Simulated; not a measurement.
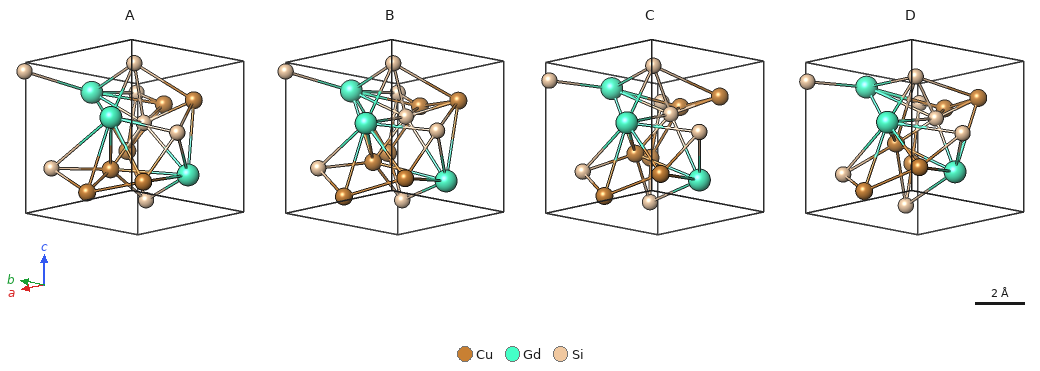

4 geometries from one relaxation of an amorphous cell of composition GdCu₂Si₂ (coarse preliminary run), in shuffled order. A ball-and-stick model of the cell of the calculation, seen from a free direction.

Computed with an electronic-structure code, DFT PBE, scalar-relativistic, plane waves, PAW. Settings: plane-wave cutoff 420 eV; k-point mesh 1 × 1 × 1; occupations gaussian; smearing width 0.1 eV; collinear spin; atoms relaxed in a fixed cell; force threshold 0.3 eV/Å; at most 10 steps.

Put them in the order of the run, from the start to the converged end.

D, C, B, A. They are steps 0, 3, 6, 9, at +8.372 eV per cell of the calculation, +2.504 eV per cell of the calculation, +1.004 eV per cell of the calculation relative to the last. The energy falls by 8.372 eV per cell of the calculation in 9 geometry steps. Largest force component: 5.4 eV/Å at the start, 0.3 eV/Å at the end. The largest move is that of a Cu atom, 1.15 Å roughly along [0 1 −3]. By element the largest moves are Cu 1.15 Å, Si 0.99 Å, Gd 0.56 Å. The cell stays as it was. Among the contacts that change: Cu–Si 4.283 → 2.506 Å, Cu–Si 3.081 → 4.507 Å, Si–Si 4.070 → 2.934 Å, Cu–Si 3.848 → 2.735 Å. New bonds form, among them: Cu–Cu (3.64 → 2.53 Å), Cu–Gd (4.01 → 3.04 Å), Cu–Gd (4.10 → 3.20 Å). Bond angles that change, for instance: Si–Cu–Si 143.6° → 91.6°, Gd–Cu–Si 111.5° → 157.9°, Gd–Cu–Si 113.4° → 79.9°. The run may lie on a higher electronic state than the lowest, so the end point isn't shown to be the ground-state structure.

Limits of the set-up: the periodic images lie only 6.4 Å apart, so the values are limited by the cell's size.

Timing: the PBE relaxation behind this (15 atoms in its input) needed 18 s (wall time) on 8 threads of Arm Neoverse V2, with a peak memory of 0.58 GiB. Launch command: `dft run input.yaml --threads 8 --pin off --max-ram 14336MiB --backend cpu --events-out ev --progress --plain --runs-dir out`. The host was shared, and the program was a development build.
